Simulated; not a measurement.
# BH3F: nudged elastic band

- system: BH3F, multiplicity 2
- method: UKS CAM-B3LYP-D4/def2-SVP

It belongs to a series of runs on one base structure; here: band between the two ends. Figures and captions count atoms from 1; the log counts them from 0 in places.

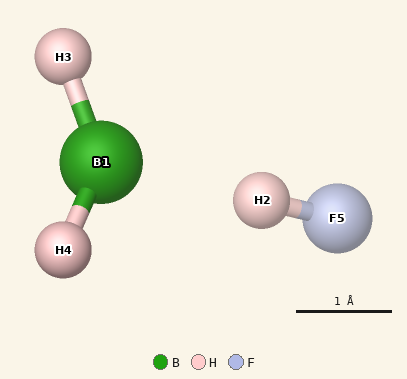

Figure 1. The starting structure (ball-and-stick view, seen at a tilt; atoms are numbered from 1 in the order of the input). Bond lengths as drawn: B–H 1.20 Å and F–H 0.94 Å.

The input:
```yaml
crystal:
  periodic: [false, false, false]
  atoms:
    - { symbol: B, position_ang: [0.0, 0.0, -0.213668] }
    - { symbol: H, position_ang: [0.0, 0.0, 1.77755] }
    - { symbol: H, position_ang: [1.099885, 0.0, -0.686535] }
    - { symbol: H, position_ang: [-1.099885, 0.0, -0.686535] }
    - { symbol: F, position_ang: [0.0, 0.0, 2.719189] }
magnetization:
  spin_polarized: true
  initial_magnetization: 1
basis:
  gaussian: { orbitals: def2-SVP }
hamiltonian:
  xc: cam_b3lyp
  dispersion: d4
neb:
  order_check: false
  images: 7
  f_tol: 0.03
  max_iterations: 60
  final_atoms:
    - { symbol: B, position_ang: [0.0009148, -0.1906028, -0.03159558] }
    - { symbol: H, position_ang: [-0.00379207, -0.4992797, 2.03327866] }
    - { symbol: H, position_ang: [1.08771524, 0.15109152, -0.40853366] }
    - { symbol: H, position_ang: [-1.08670253, 0.15109152, -0.40620503] }
    - { symbol: F, position_ang: [0.00186456, 0.38769947, 1.72305662] }
  initial_path:
    images:
      - { positions_ang: [[0.0, 0.0, -0.213668], [0.0, 0.0, 1.77755], [1.099885, 0.0, -0.686535], [-1.099885, 0.0, -0.686535], [0.0, 0.0, 2.719189]] }
      - { positions_ang: [[0.0, 0.0, -0.16025095], [0.0, 0.0, 1.69316255], [1.08253875, 0.0, -0.6636512], [-1.08253875, 0.0, -0.6636512], [0.0, 0.0, 2.7043918]] }
      - { positions_ang: [[0.0, 0.0, -0.1068339], [0.0, 0.0, 1.6087751], [1.0651925, 0.0, -0.6407674], [-1.0651925, 0.0, -0.6407674], [0.0, 0.0, 2.6895946]] }
      - { positions_ang: [[0.0, 0.0, -0.05341685], [0.0, 0.0, 1.52438765], [1.04784625, 0.0, -0.6178836], [-1.04784625, 0.0, -0.6178836], [0.0, 0.0, 2.6747974]] }
      - { positions_ang: [[0.0, 0.0, 2.0e-07], [0.0, 0.0, 1.4400002], [1.0305, 0.0, -0.5949998], [-1.0305, 0.0, -0.5949998], [0.0, 0.0, 2.6600002]] }
      - { positions_ang: [[0.0002287, -0.0476507, -0.00789874], [-0.00094802, -0.12481992, 1.58831982], [1.04480381, 0.03777288, -0.54838327], [-1.04455063, 0.03777288, -0.54780111], [0.00046614, 0.09692487, 2.4257643]] }
      - { positions_ang: [[0.0004574, -0.0953014, -0.01579769], [-0.00189604, -0.24963985, 1.73663943], [1.05910762, 0.07554576, -0.50176673], [-1.05860126, 0.07554576, -0.50060242], [0.00093228, 0.19384974, 2.19152841]] }
      - { positions_ang: [[0.0006861, -0.1429521, -0.02369663], [-0.00284405, -0.37445977, 1.88495905], [1.07341143, 0.11331864, -0.4551502], [-1.07265189, 0.11331864, -0.45340373], [0.00139842, 0.2907746, 1.95729251]] }
      - { positions_ang: [[0.0009148, -0.1906028, -0.03159558], [-0.00379207, -0.4992797, 2.03327866], [1.08771524, 0.15109152, -0.40853366], [-1.08670253, 0.15109152, -0.40620503], [0.00186456, 0.38769947, 1.72305662]] }
```

Hardware: 2 threads of Arm Neoverse V1, 24 GiB of memory available, shared host.

Launched with:
```bash
dft run input.yaml --threads 2 --pin off --max-ram 3072MiB --backend cpu --events-out ev --progress --plain --runs-dir out
```

Output:
```
Engine: dft, aarch64-unknown-linux-gnu
Functional definition: CAM-B3LYP
  parameter alpha = 0.19
  parameter beta = 0.46
  parameter omega = 0.33/bohr
  parameter ac = 0.81
  exchange = (1 - alpha - beta)*b88_x + beta*b88_x_sr(omega) + alpha*exact_x + beta*exact_x_lr(omega)
  correlation = (1 - ac)*vwn5_c + ac*lyp_c
466 factors; integrals over basis functions are off by at most 4.1e-4 eV
139 factors; integrals over basis functions are off by at most 5.5e-6 eV
mean field evaluation 1: about -3433.1187 eV, gradient 2.1e1 eV
mean field evaluation 2: about -3432.9469 eV, gradient 2.5e1 eV
mean field evaluation 4: about -3434.6585 eV, gradient 2.3e-1 eV
mean field evaluation 8: about -3434.6668 eV, gradient 4.8e-3 eV
mean field evaluation 16: about -3434.5380 eV, gradient 1.5e0 eV
mean field -3434.66680267 eV, -126.2216768972 hartree, gradient 5.0e-5 eV, S^2 0.751708; 1 other end points of the search recorded, 0 dependent functions left out
the calculation of the forces begins
reference -3434.66688379 eV, -126.2216798785 hartree; 9, 8 occupied and 34, 35 virtual orbitals, 466 factors
466 factors; integrals over basis functions are off by at most 6.0e-4 eV
139 factors; integrals over basis functions are off by at most 2.0e-6 eV
mean field evaluation 32: about -3434.9512 eV, gradient 1.9e-4 eV
mean field -3434.95117476 eV, -126.2321273790 hartree, gradient 8.1e-5 eV, S^2 0.751510; 0 other end points of the search recorded, 0 dependent functions left out
[... from here on the field's lines of each further geometry are left out, up to the last ...]
NEB iter   1: max|band force component| = 4.848e1 eV/Å  barrier→ = 6.0290 eV  barrier← = 6.3153 eV  Δτ_max = 0.1941 Å  (273 SCF iters)
NEB iter   2: max|band force component| = 2.179e1 eV/Å  barrier→ = 2.2451 eV  barrier← = 2.5314 eV  Δτ_max = 0.1828 Å  (247 SCF iters)
NEB iter   3: max|band force component| = 1.021e1 eV/Å  barrier→ = 0.7042 eV  barrier← = 0.9905 eV  Δτ_max = 0.1963 Å  (252 SCF iters)
NEB iter   4: max|band force component| = 4.033e0 eV/Å  barrier→ = 0.0656 eV  barrier← = 0.3519 eV  Δτ_max = 0.1898 Å  (251 SCF iters)
NEB iter   5: max|band force component| = 1.554e0 eV/Å  barrier→ = 0.0000 eV  barrier← = 0.2863 eV  Δτ_max = 0.2000 Å  (238 SCF iters)
NEB iter   6: max|band force component| = 2.608e0 eV/Å  barrier→ = 0.2646 eV  barrier← = 0.5509 eV  Δτ_max = 0.1005 Å  (232 SCF iters)
NEB iter   7: max|band force component| = 1.047e0 eV/Å  barrier→ = 0.0000 eV  barrier← = 0.2863 eV  Δτ_max = 0.2000 Å  (226 SCF iters)
NEB iter   8: max|band force component| = 1.043e0 eV/Å  barrier→ = 0.0000 eV  barrier← = 0.2863 eV  Δτ_max = 0.0962 Å  (233 SCF iters)
NEB iter   9: max|band force component| = 4.355e-1 eV/Å  barrier→ = -0.0124 eV  barrier← = 0.2739 eV  CI = image 1  Δτ_max = 0.1891 Å  (228 SCF iters)
NEB iter  10: max|band force component| = 4.348e-1 eV/Å  barrier→ = -0.0033 eV  barrier← = 0.2830 eV  CI = image 1  Δτ_max = 0.0446 Å  (232 SCF iters)
NEB iter  11: max|band force component| = 1.493e-1 eV/Å  barrier→ = -0.0008 eV  barrier← = 0.2854 eV  CI = image 1  Δτ_max = 0.0252 Å  (236 SCF iters)
NEB iter  12: max|band force component| = 5.009e-2 eV/Å  barrier→ = -0.0002 eV  barrier← = 0.2861 eV  CI = image 1  Δτ_max = 0.0124 Å  (227 SCF iters)
the calculation of the forces begins
reference -3434.90972643 eV, -126.2306041807 hartree; 9, 8 occupied and 34, 35 virtual orbitals, 466 factors
466 factors; integrals over basis functions are off by at most 4.2e-4 eV
139 factors; integrals over basis functions are off by at most 5.5e-6 eV
mean field -3434.66687280 eV, -126.2216794748 hartree, gradient 2.2e-5 eV, S^2 0.751707; 3 other end points of the search recorded, 0 dependent functions left out
the calculation of the forces begins
reference -3434.66695394 eV, -126.2216824566 hartree; 9, 8 occupied and 34, 35 virtual orbitals, 466 factors
NEB iter  13: max|band force component| = 1.998e-2 eV/Å  barrier→ = -0.0001 eV  barrier← = 0.2862 eV  CI = image 1  Δτ_max = 0.0000 Å  (445 SCF iters)
```

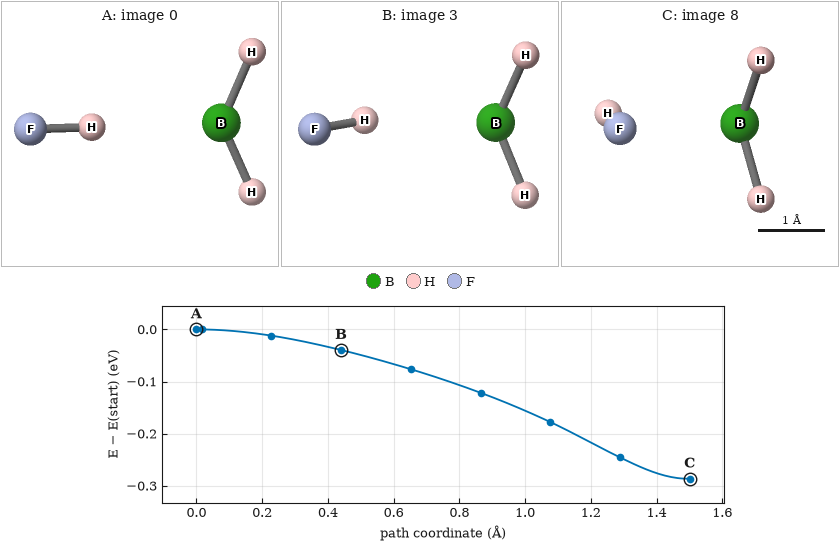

Figure 2. Images of the last band (counted from 0; ball-and-stick, seen at a tilt) above the energy along the path; the line is a cubic interpolation that uses the forces. No image lies above both ends; the end is 0.286 eV below the start. The path is 1.50 Å long. The band converged in 13 iterations.

```
Total energy: -3434.69053553 eV, -126.2225490640 hartree
Atom 0 at    -0.000790    -0.000947    -0.214134 Å, force    -0.000196    -0.005328     0.003037 eV/Å
Atom 1 at    -0.001539    -0.013586     1.778243 Å, force    -0.000054    -0.004075     0.001434 eV/Å
Atom 2 at     1.100406     0.005395    -0.685171 Å, force     0.003488     0.002859    -0.001181 eV/Å
Atom 3 at    -1.100484     0.003961    -0.688702 Å, force    -0.003419     0.002870    -0.001553 eV/Å
Atom 4 at     0.002407     0.005177     2.719764 Å, force     0.000180     0.003675    -0.001736 eV/Å
Dipole moment:    -0.001256    -0.004930    -0.610442 e Å
this run last wrote the band of iteration 13 to [file]
```

The last band as extended XYZ (Å, eV, eV/Å):
```
5
Properties=species:S:1:pos:R:3:forces:R:3 image=0 energy=-3434.69039
B     0.0000    0.0000   -0.2137    0.0000   0.0000   0.0094
H     0.0000    0.0000    1.7775    0.0000   0.0000  -0.0041
H     1.0999    0.0000   -0.6865    0.0155   0.0000  -0.0053
H    -1.0999    0.0000   -0.6865   -0.0155   0.0000  -0.0053
F     0.0000    0.0000    2.7192    0.0000   0.0000   0.0053
5
Properties=species:S:1:pos:R:3:forces:R:3 image=1 energy=-3434.69045
B    -0.0008   -0.0009   -0.2141   -0.0002  -0.0053   0.0030
H    -0.0015   -0.0136    1.7782   -0.0001  -0.0041   0.0014
H     1.1004    0.0054   -0.6852    0.0035   0.0029  -0.0012
H    -1.1005    0.0040   -0.6887   -0.0034   0.0029  -0.0016
F     0.0024    0.0052    2.7198    0.0002   0.0037  -0.0017
5
Properties=species:S:1:pos:R:3:forces:R:3 image=2 energy=-3434.70237
B    -0.0013   -0.0421   -0.2060    0.0004  -0.0197  -0.0012
H    -0.0017   -0.1727    1.7812   -0.0001  -0.0765  -0.0100
H     1.0997    0.0527   -0.6686   -0.0004   0.0183   0.0103
H    -1.1001    0.0486   -0.6748    0.0001   0.0186   0.0102
F     0.0034    0.1135    2.6781    0.0001   0.0593  -0.0093
5
Properties=species:S:1:pos:R:3:forces:R:3 image=3 energy=-3434.72992
B    -0.0008   -0.0822   -0.1916    0.0006  -0.0311   0.0031
H    -0.0015   -0.3138    1.7917    0.0006  -0.1044  -0.0048
H     1.0981    0.1007   -0.6329    0.0017   0.0266   0.0305
H    -1.0980    0.0970   -0.6388   -0.0022   0.0273   0.0308
F     0.0021    0.1983    2.5816   -0.0007   0.0817  -0.0596
5
Properties=species:S:1:pos:R:3:forces:R:3 image=4 energy=-3434.76676
B    -0.0021   -0.1191   -0.1737    0.0008  -0.0322   0.0145
H     0.0048   -0.4238    1.8032    0.0010  -0.0982   0.0106
H     1.0925    0.1460   -0.5837   -0.0003   0.0281   0.0478
H    -1.1003    0.1332   -0.5824    0.0002   0.0288   0.0491
F     0.0052    0.2636    2.4466   -0.0017   0.0735  -0.1219
5
Properties=species:S:1:pos:R:3:forces:R:3 image=5 energy=-3434.81189
B    -0.0015   -0.1616   -0.1467    0.0001  -0.0280   0.0311
H    -0.0118   -0.4773    1.8326   -0.0016  -0.0873   0.0240
H     1.1003    0.1249   -0.5222   -0.0021   0.0299   0.0620
H    -1.0891    0.1627   -0.5327    0.0031   0.0302   0.0643
F     0.0021    0.3514    2.2790    0.0005   0.0551  -0.1814
5
Properties=species:S:1:pos:R:3:forces:R:3 image=6 energy=-3434.86798
B    -0.0033   -0.1875   -0.1070   -0.0045  -0.0180   0.0571
H     0.0172   -0.5040    1.8751    0.0012  -0.0584   0.0480
H     1.0824    0.1541   -0.4824    0.0079   0.0341   0.0734
H    -1.1031    0.1250   -0.4674   -0.0014   0.0327   0.0771
F     0.0068    0.4125    2.0918   -0.0030   0.0096  -0.2555
5
Properties=species:S:1:pos:R:3:forces:R:3 image=7 energy=-3434.93586
B    -0.0017   -0.1888   -0.0574   -0.0007   0.0124   0.0704
H     0.0020   -0.5186    1.9259    0.0001  -0.0528   0.0663
H     1.0890    0.1404   -0.4312   -0.0016   0.0260   0.0721
H    -1.0927    0.1440   -0.4274    0.0033   0.0258   0.0733
F     0.0035    0.4230    1.9001   -0.0011  -0.0114  -0.2821
5
Properties=species:S:1:pos:R:3:forces:R:3 image=8 energy=-3434.97668
B     0.0009   -0.1906   -0.0316   -0.0006  -0.0065  -0.0031
H    -0.0038   -0.4993    2.0333    0.0009   0.0261  -0.0161
H     1.0877    0.1511   -0.4085   -0.0050   0.0006   0.0002
H    -1.0867    0.1511   -0.4062    0.0048   0.0009  -0.0013
F     0.0019    0.3877    1.7231   -0.0001  -0.0211   0.0204
```

Summary:

- outcome: converged
- highest image above the start: 0.000 eV
- highest image above the end: 0.286 eV
- wall time: 69 s (CPU time 2.1 min)
- peak memory: 0.1 GiB

Whether the highest image is a saddle point, and of what order, was not checked.
